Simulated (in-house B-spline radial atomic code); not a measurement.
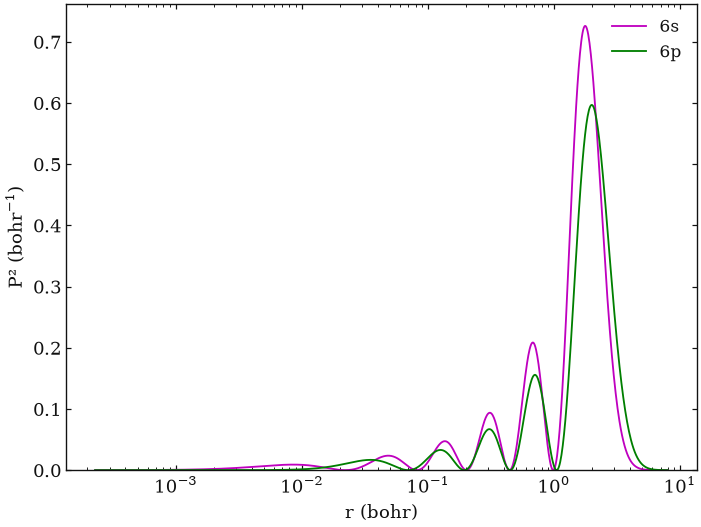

The Fr⁺ ion; electrons: [Rn]. Method: non-relativistic LDA (Slater, VWN5), spin-polarised, spherical fractional occupations, point nucleus, basis-set limit; computed with an in-house B-spline radial code.

The plot shows the radial probability densities P² of 6p and 6s.

Q: Describe it and give its main numbers.

Answer: 6s: outer maximum at 1.77 bohr, ⟨r⟩ = 1.97 bohr, 5 nodes, eigenvalue −27.8 eV; 6p: outer maximum at 1.99 bohr, ⟨r⟩ = 2.29 bohr, 4 nodes, eigenvalue −17.5 eV.

The calculation behind this took 0.78 s of wall time on one thread (processor not recorded).
